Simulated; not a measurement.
## Run report: SiH4SF2, molecular dynamics (part 1 of 3)

System: SiH4SF2.
Method: RKS r2SCAN/cc-pVDZ.

It belongs to a series of runs on one base structure; here: dynamics from the highest image of the converged band. Figures and captions count atoms from 1; the log counts them from 0 in places.

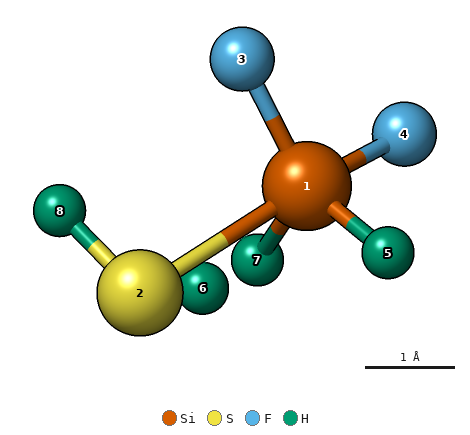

Figure 1. The structure as given in the input (ball-and-stick view, seen at a tilt; atoms are numbered from 1 in the order of the input).

**Input file**
```yaml
crystal:
  periodic: [false, false, false]
  atoms:
    - { symbol: Si, position_ang: [-0.355661, 0.355239, 0.486684] }
    - { symbol: S, position_ang: [1.626118, -0.818564, -0.219114] }
    - { symbol: F, position_ang: [-1.070745, -1.061488, 0.901391] }
    - { symbol: F, position_ang: [-1.740712, 1.269515, 0.41355] }
    - { symbol: H, position_ang: [0.464849, 1.215685, 1.369005] }
    - { symbol: H, position_ang: [0.467567, 0.205831, -1.107946] }
    - { symbol: H, position_ang: [-0.330869, 0.739499, -1.189184] }
    - { symbol: H, position_ang: [0.939451, -1.905716, -0.654488] }
basis:
  gaussian: { orbitals: cc-pVDZ }
hamiltonian:
  xc: r2scan
md:
  timestep: 0.5
  n_steps: 200
  ensemble: nve
  temperature: 100.0
  initial_velocities: maxwell_boltzmann
  seed: 5389
```

Machine: 2 threads of Arm Neoverse V2, 24 GiB of memory available, shared host.

Command:
```bash
dft run input.yaml --threads 2 --pin off --max-ram 3072MiB --backend cpu --events-out ev --progress --plain --runs-dir out
```

**Log**
```
Engine: dft, aarch64-unknown-linux-gnu
Functional definition: r2SCAN
  parameter k0 = 0.174
  parameter k1 = 0.065
  parameter a1 = 4.9479
  exchange = r2scan_x(k0 = k0, k1 = k1, a1 = a1)
  correlation = r2scan_c
993 factors; their error is unknown
mean field evaluation 1: about -24206.7895 eV, gradient 4.1e1 eV
mean field evaluation 2: about -24200.6325 eV, gradient 7.5e1 eV
mean field evaluation 4: about -24209.3729 eV, gradient 2.6e0 eV
mean field evaluation 8: about -24209.3869 eV, gradient 6.6e-2 eV
mean field evaluation 16: about -24209.3497 eV, gradient 4.8e-5 eV
mean field -24209.34967122 eV, -889.6771907309 hartree, gradient 4.8e-5 eV, S^2 0.000000; 0 other end points of the search recorded, 0 dependent functions left out
the calculation of the forces begins
reference -24209.34967968 eV, -889.6771910418 hartree; 26, 26 occupied and 58, 58 virtual orbitals, 993 factors
md step     0: t =     0.00 fs  T =   100.0 K  F+E_penalty+E_count = -24209.34967122 eV  E_kin = 0.077556 eV  conserved = -24209.27211522 eV  (27 SCF iters)
these checks for a lower state are left out or cut short: starts, cluster_reference, orbital_swaps, neighbouring_geometries, increment
993 factors; their error is unknown
mean field -24209.34801900 eV, -889.6771300126 hartree, gradient 8.2e-6 eV, S^2 0.000000; 0 other end points of the search recorded, 0 dependent functions left out
the calculation of the forces begins
reference -24209.34802745 eV, -889.6771303233 hartree; 26, 26 occupied and 58, 58 virtual orbitals, 993 factors
md step     1: t =     0.50 fs  T =    97.9 K  F+E_penalty+E_count = -24209.34801900 eV  E_kin = 0.075919 eV  conserved = -24209.27209992 eV  (31 SCF iters)
[... from here on the SCF iterations and repeated set-up lines of each step are left out, up to the last step ...]
md step     2: t =     1.00 fs  T =    92.0 K  F+E_penalty+E_count = -24209.34337571 eV  E_kin = 0.071338 eV  conserved = -24209.27203816 eV  (31 SCF iters)
md step     3: t =     1.50 fs  T =    83.5 K  F+E_penalty+E_count = -24209.33674027 eV  E_kin = 0.064798 eV  conserved = -24209.27194234 eV  (31 SCF iters)
md step     4: t =     2.00 fs  T =    74.5 K  F+E_penalty+E_count = -24209.32962924 eV  E_kin = 0.057790 eV  conserved = -24209.27183896 eV  (30 SCF iters)
md step     5: t =     2.50 fs  T =    66.9 K  F+E_penalty+E_count = -24209.32366203 eV  E_kin = 0.051901 eV  conserved = -24209.27176077 eV  (24 SCF iters)
md step     6: t =     3.00 fs  T =    62.3 K  F+E_penalty+E_count = -24209.32005821 eV  E_kin = 0.048324 eV  conserved = -24209.27173377 eV  (24 SCF iters)
md step     7: t =     3.50 fs  T =    61.2 K  F+E_penalty+E_count = -24209.31923969 eV  E_kin = 0.047474 eV  conserved = -24209.27176600 eV  (25 SCF iters)
md step     8: t =     4.00 fs  T =    63.0 K  F+E_penalty+E_count = -24209.32070937 eV  E_kin = 0.048866 eV  conserved = -24209.27184357 eV  (25 SCF iters)
md step     9: t =     4.50 fs  T =    66.2 K  F+E_penalty+E_count = -24209.32326121 eV  E_kin = 0.051324 eV  conserved = -24209.27193741 eV  (31 SCF iters)
md step    10: t =     5.00 fs  T =    68.9 K  F+E_penalty+E_count = -24209.32542346 eV  E_kin = 0.053407 eV  conserved = -24209.27201601 eV  (31 SCF iters)
md step    11: t =     5.50 fs  T =    69.5 K  F+E_penalty+E_count = -24209.32594476 eV  E_kin = 0.053888 eV  conserved = -24209.27205705 eV  (31 SCF iters)
md step    12: t =     6.00 fs  T =    67.2 K  F+E_penalty+E_count = -24209.32414672 eV  E_kin = 0.052094 eV  conserved = -24209.27205285 eV  (31 SCF iters)
md step    13: t =     6.50 fs  T =    61.9 K  F+E_penalty+E_count = -24209.32005434 eV  E_kin = 0.048045 eV  conserved = -24209.27200947 eV  (30 SCF iters)
md step    14: t =     7.00 fs  T =    54.6 K  F+E_penalty+E_count = -24209.31431507 eV  E_kin = 0.042374 eV  conserved = -24209.27194098 eV  (30 SCF iters)
md step    15: t =     7.50 fs  T =    46.6 K  F+E_penalty+E_count = -24209.30798302 eV  E_kin = 0.036118 eV  conserved = -24209.27186459 eV  (30 SCF iters)
md step    16: t =     8.00 fs  T =    39.3 K  F+E_penalty+E_count = -24209.30225189 eV  E_kin = 0.030456 eV  conserved = -24209.27179586 eV  (25 SCF iters)
md step    17: t =     8.50 fs  T =    34.1 K  F+E_penalty+E_count = -24209.29820529 eV  E_kin = 0.026458 eV  conserved = -24209.27174680 eV  (25 SCF iters)
md step    18: t =     9.00 fs  T =    32.1 K  F+E_penalty+E_count = -24209.29662136 eV  E_kin = 0.024896 eV  conserved = -24209.27172502 eV  (25 SCF iters)
md step    19: t =     9.50 fs  T =    33.7 K  F+E_penalty+E_count = -24209.29784679 eV  E_kin = 0.026113 eV  conserved = -24209.27173374 eV  (27 SCF iters)
md step    20: t =    10.00 fs  T =    38.6 K  F+E_penalty+E_count = -24209.30174307 eV  E_kin = 0.029971 eV  conserved = -24209.27177191 eV  (24 SCF iters)
md step    21: t =    10.50 fs  T =    46.3 K  F+E_penalty+E_count = -24209.30770437 eV  E_kin = 0.035870 eV  conserved = -24209.27183414 eV  (24 SCF iters)
md step    22: t =    11.00 fs  T =    55.2 K  F+E_penalty+E_count = -24209.31474779 eV  E_kin = 0.042837 eV  conserved = -24209.27191060 eV  (31 SCF iters)
md step    23: t =    11.50 fs  T =    64.1 K  F+E_penalty+E_count = -24209.32167622 eV  E_kin = 0.049689 eV  conserved = -24209.27198708 eV  (30 SCF iters)
md step    24: t =    12.00 fs  T =    71.3 K  F+E_penalty+E_count = -24209.32730770 eV  E_kin = 0.055261 eV  conserved = -24209.27204651 eV  (31 SCF iters)
md step    25: t =    12.50 fs  T =    75.7 K  F+E_penalty+E_count = -24209.33074700 eV  E_kin = 0.058675 eV  conserved = -24209.27207184 eV  (30 SCF iters)
md step    26: t =    13.00 fs  T =    76.8 K  F+E_penalty+E_count = -24209.33164811 eV  E_kin = 0.059597 eV  conserved = -24209.27205127 eV  (31 SCF iters)
md step    27: t =    13.50 fs  T =    75.3 K  F+E_penalty+E_count = -24209.33038729 eV  E_kin = 0.058403 eV  conserved = -24209.27198455 eV  (30 SCF iters)
md step    28: t =    14.00 fs  T =    72.4 K  F+E_penalty+E_count = -24209.32805640 eV  E_kin = 0.056170 eV  conserved = -24209.27188621 eV  (30 SCF iters)
md step    29: t =    14.50 fs  T =    70.2 K  F+E_penalty+E_count = -24209.32622435 eV  E_kin = 0.054440 eV  conserved = -24209.27178448 eV  (31 SCF iters)
md step    30: t =    15.00 fs  T =    70.6 K  F+E_penalty+E_count = -24209.32649562 eV  E_kin = 0.054783 eV  conserved = -24209.27171226 eV  (30 SCF iters)
md step    31: t =    15.50 fs  T =    75.2 K  F+E_penalty+E_count = -24209.33000383 eV  E_kin = 0.058310 eV  conserved = -24209.27169394 eV  (31 SCF iters)
md step    32: t =    16.00 fs  T =    84.2 K  F+E_penalty+E_count = -24209.33704051 eV  E_kin = 0.065306 eV  conserved = -24209.27173409 eV  (31 SCF iters)
md step    33: t =    16.50 fs  T =    96.9 K  F+E_penalty+E_count = -24209.34698429 eV  E_kin = 0.075169 eV  conserved = -24209.27181564 eV  (31 SCF iters)
md step    34: t =    17.00 fs  T =   111.7 K  F+E_penalty+E_count = -24209.35856134 eV  E_kin = 0.086653 eV  conserved = -24209.27190787 eV  (30 SCF iters)
md step    35: t =    17.50 fs  T =   126.8 K  F+E_penalty+E_count = -24209.37031605 eV  E_kin = 0.098336 eV  conserved = -24209.27197994 eV  (30 SCF iters)
md step    36: t =    18.00 fs  T =   140.6 K  F+E_penalty+E_count = -24209.38109130 eV  E_kin = 0.109080 eV  conserved = -24209.27201170 eV  (31 SCF iters)
md step    37: t =    18.50 fs  T =   152.6 K  F+E_penalty+E_count = -24209.39034850 eV  E_kin = 0.118350 eV  conserved = -24209.27199860 eV  (31 SCF iters)
md step    38: t =    19.00 fs  T =   162.9 K  F+E_penalty+E_count = -24209.39825434 eV  E_kin = 0.126305 eV  conserved = -24209.27194934 eV  (28 SCF iters)
md step    39: t =    19.50 fs  T =   172.4 K  F+E_penalty+E_count = -24209.40556293 eV  E_kin = 0.133683 eV  conserved = -24209.27187951 eV  (31 SCF iters)
md step    40: t =    20.00 fs  T =   182.5 K  F+E_penalty+E_count = -24209.41337955 eV  E_kin = 0.141573 eV  conserved = -24209.27180613 eV  (30 SCF iters)
md step    41: t =    20.50 fs  T =   194.9 K  F+E_penalty+E_count = -24209.42289620 eV  E_kin = 0.151153 eV  conserved = -24209.27174322 eV  (31 SCF iters)
md step    42: t =    21.00 fs  T =   210.8 K  F+E_penalty+E_count = -24209.43516653 eV  E_kin = 0.163466 eV  conserved = -24209.27170009 eV  (31 SCF iters)
md step    43: t =    21.50 fs  T =   231.1 K  F+E_penalty+E_count = -24209.45095010 eV  E_kin = 0.179269 eV  conserved = -24209.27168155 eV  (30 SCF iters)
md step    44: t =    22.00 fs  T =   256.5 K  F+E_penalty+E_count = -24209.47062629 eV  E_kin = 0.198937 eV  conserved = -24209.27168919 eV  (31 SCF iters)
md step    45: t =    22.50 fs  T =   286.8 K  F+E_penalty+E_count = -24209.49415951 eV  E_kin = 0.222437 eV  conserved = -24209.27172283 eV  (31 SCF iters)
md step    46: t =    23.00 fs  T =   321.5 K  F+E_penalty+E_count = -24209.52109580 eV  E_kin = 0.249315 eV  conserved = -24209.27178106 eV  (30 SCF iters)
md step    47: t =    23.50 fs  T =   359.4 K  F+E_penalty+E_count = -24209.55058528 eV  E_kin = 0.278726 eV  conserved = -24209.27185971 eV  (31 SCF iters)
md step    48: t =    24.00 fs  T =   399.1 K  F+E_penalty+E_count = -24209.58145434 eV  E_kin = 0.309505 eV  conserved = -24209.27194890 eV  (31 SCF iters)
md step    49: t =    24.50 fs  T =   438.8 K  F+E_penalty+E_count = -24209.61236927 eV  E_kin = 0.340338 eV  conserved = -24209.27203110 eV  (31 SCF iters)
md step    50: t =    25.00 fs  T =   477.1 K  F+E_penalty+E_count = -24209.64211363 eV  E_kin = 0.370029 eV  conserved = -24209.27208432 eV  (31 SCF iters)
md step    51: t =    25.50 fs  T =   513.0 K  F+E_penalty+E_count = -24209.66993222 eV  E_kin = 0.397843 eV  conserved = -24209.27208873 eV  (30 SCF iters)
md step    52: t =    26.00 fs  T =   546.4 K  F+E_penalty+E_count = -24209.69582376 eV  E_kin = 0.423785 eV  conserved = -24209.27203868 eV  (31 SCF iters)
md step    53: t =    26.50 fs  T =   578.5 K  F+E_penalty+E_count = -24209.72061903 eV  E_kin = 0.448670 eV  conserved = -24209.27194904 eV  (30 SCF iters)
md step    54: t =    27.00 fs  T =   611.0 K  F+E_penalty+E_count = -24209.74574386 eV  E_kin = 0.473890 eV  conserved = -24209.27185351 eV  (31 SCF iters)
md step    55: t =    27.50 fs  T =   645.9 K  F+E_penalty+E_count = -24209.77269799 eV  E_kin = 0.500905 eV  conserved = -24209.27179250 eV  (30 SCF iters)
md step    56: t =    28.00 fs  T =   684.2 K  F+E_penalty+E_count = -24209.80243562 eV  E_kin = 0.530640 eV  conserved = -24209.27179554 eV  (31 SCF iters)
md step    57: t =    28.50 fs  T =   726.0 K  F+E_penalty+E_count = -24209.83491389 eV  E_kin = 0.563046 eV  conserved = -24209.27186754 eV  (29 SCF iters)
md step    58: t =    29.00 fs  T =   769.8 K  F+E_penalty+E_count = -24209.86902009 eV  E_kin = 0.597035 eV  conserved = -24209.27198529 eV  (30 SCF iters)
md step    59: t =    29.50 fs  T =   813.4 K  F+E_penalty+E_count = -24209.90292598 eV  E_kin = 0.630819 eV  conserved = -24209.27210713 eV  (29 SCF iters)
md step    60: t =    30.00 fs  T =   854.3 K  F+E_penalty+E_count = -24209.93472396 eV  E_kin = 0.662533 eV  conserved = -24209.27219080 eV  (30 SCF iters)
md step    61: t =    30.50 fs  T =   890.8 K  F+E_penalty+E_count = -24209.96307633 eV  E_kin = 0.690865 eV  conserved = -24209.27221099 eV  (30 SCF iters)
md step    62: t =    31.00 fs  T =   922.5 K  F+E_penalty+E_count = -24209.98761497 eV  E_kin = 0.715448 eV  conserved = -24209.27216692 eV  (30 SCF iters)
md step    63: t =    31.50 fs  T =   950.1 K  F+E_penalty+E_count = -24210.00895678 eV  E_kin = 0.736875 eV  conserved = -24209.27208148 eV  (30 SCF iters)
md step    64: t =    32.00 fs  T =   975.3 K  F+E_penalty+E_count = -24210.02835874 eV  E_kin = 0.756370 eV  conserved = -24209.27198885 eV  (29 SCF iters)
md step    65: t =    32.50 fs  T =   999.6 K  F+E_penalty+E_count = -24210.04720332 eV  E_kin = 0.775287 eV  conserved = -24209.27191639 eV  (30 SCF iters)
md step    66: t =    33.00 fs  T =  1024.7 K  F+E_penalty+E_count = -24210.06658538 eV  E_kin = 0.794713 eV  conserved = -24209.27187241 eV  (30 SCF iters)
md step    67: t =    33.50 fs  T =  1051.3 K  F+E_penalty+E_count = -24210.08717740 eV  E_kin = 0.815328 eV  conserved = -24209.27184913 eV  (30 SCF iters)
md step    68: t =    34.00 fs  T =  1079.9 K  F+E_penalty+E_count = -24210.10933157 eV  E_kin = 0.837495 eV  conserved = -24209.27183677 eV  (30 SCF iters)
md step    69: t =    34.50 fs  T =  1110.7 K  F+E_penalty+E_count = -24210.13322205 eV  E_kin = 0.861388 eV  conserved = -24209.27183384 eV  (29 SCF iters)
md step    70: t =    35.00 fs  T =  1143.7 K  F+E_penalty+E_count = -24210.15887176 eV  E_kin = 0.887025 eV  conserved = -24209.27184722 eV  (30 SCF iters)
md step    71: t =    35.50 fs  T =  1178.7 K  F+E_penalty+E_count = -24210.18604222 eV  E_kin = 0.914154 eV  conserved = -24209.27188864 eV  (30 SCF iters)
md step    72: t =    36.00 fs  T =  1214.8 K  F+E_penalty+E_count = -24210.21407976 eV  E_kin = 0.942123 eV  conserved = -24209.27195650 eV  (30 SCF iters)
md step    73: t =    36.50 fs  T =  1250.6 K  F+E_penalty+E_count = -24210.24192169 eV  E_kin = 0.969884 eV  conserved = -24209.27203752 eV  (30 SCF iters)
md step    74: t =    37.00 fs  T =  1284.5 K  F+E_penalty+E_count = -24210.26829571 eV  E_kin = 0.996183 eV  conserved = -24209.27211296 eV  (31 SCF iters)
md step    75: t =    37.50 fs  T =  1315.1 K  F+E_penalty+E_count = -24210.29206491 eV  E_kin = 1.019921 eV  conserved = -24209.27214357 eV  (30 SCF iters)
md step    76: t =    38.00 fs  T =  1341.8 K  F+E_penalty+E_count = -24210.31278251 eV  E_kin = 1.040676 eV  conserved = -24209.27210643 eV  (31 SCF iters)
md step    77: t =    38.50 fs  T =  1365.5 K  F+E_penalty+E_count = -24210.33101771 eV  E_kin = 1.059006 eV  conserved = -24209.27201174 eV  (28 SCF iters)
md step    78: t =    39.00 fs  T =  1387.9 K  F+E_penalty+E_count = -24210.34827144 eV  E_kin = 1.076392 eV  conserved = -24209.27187973 eV  (31 SCF iters)
md step    79: t =    39.50 fs  T =  1411.6 K  F+E_penalty+E_count = -24210.36655935 eV  E_kin = 1.094790 eV  conserved = -24209.27176946 eV  (31 SCF iters)
md step    80: t =    40.00 fs  T =  1438.8 K  F+E_penalty+E_count = -24210.38757218 eV  E_kin = 1.115842 eV  conserved = -24209.27172991 eV  (31 SCF iters)
md step    81: t =    40.50 fs  T =  1470.1 K  F+E_penalty+E_count = -24210.41195385 eV  E_kin = 1.140187 eV  conserved = -24209.27176648 eV  (31 SCF iters)
md step    82: t =    41.00 fs  T =  1505.0 K  F+E_penalty+E_count = -24210.43911694 eV  E_kin = 1.167245 eV  conserved = -24209.27187228 eV  (32 SCF iters)
md step    83: t =    41.50 fs  T =  1541.5 K  F+E_penalty+E_count = -24210.46751562 eV  E_kin = 1.195529 eV  conserved = -24209.27198693 eV  (31 SCF iters)
md step    84: t =    42.00 fs  T =  1577.3 K  F+E_penalty+E_count = -24210.49539207 eV  E_kin = 1.223316 eV  conserved = -24209.27207606 eV  (31 SCF iters)
md step    85: t =    42.50 fs  T =  1610.8 K  F+E_penalty+E_count = -24210.52137042 eV  E_kin = 1.249253 eV  conserved = -24209.27211737 eV  (30 SCF iters)
md step    86: t =    43.00 fs  T =  1641.0 K  F+E_penalty+E_count = -24210.54478015 eV  E_kin = 1.272665 eV  conserved = -24209.27211505 eV  (30 SCF iters)
md step    87: t =    43.50 fs  T =  1667.9 K  F+E_penalty+E_count = -24210.56563551 eV  E_kin = 1.293551 eV  conserved = -24209.27208407 eV  (30 SCF iters)
md step    88: t =    44.00 fs  T =  1692.1 K  F+E_penalty+E_count = -24210.58439465 eV  E_kin = 1.312356 eV  conserved = -24209.27203817 eV  (30 SCF iters)
md step    89: t =    44.50 fs  T =  1714.5 K  F+E_penalty+E_count = -24210.60172041 eV  E_kin = 1.329727 eV  conserved = -24209.27199356 eV  (31 SCF iters)
```

Run time: the r2SCAN/cc-pVDZ dynamics run behind this (8 atoms in its input) needed 7.8 min of wall time on 2 threads of Arm Neoverse V2. The machine was shared, so the time is rough. The program was a development build.
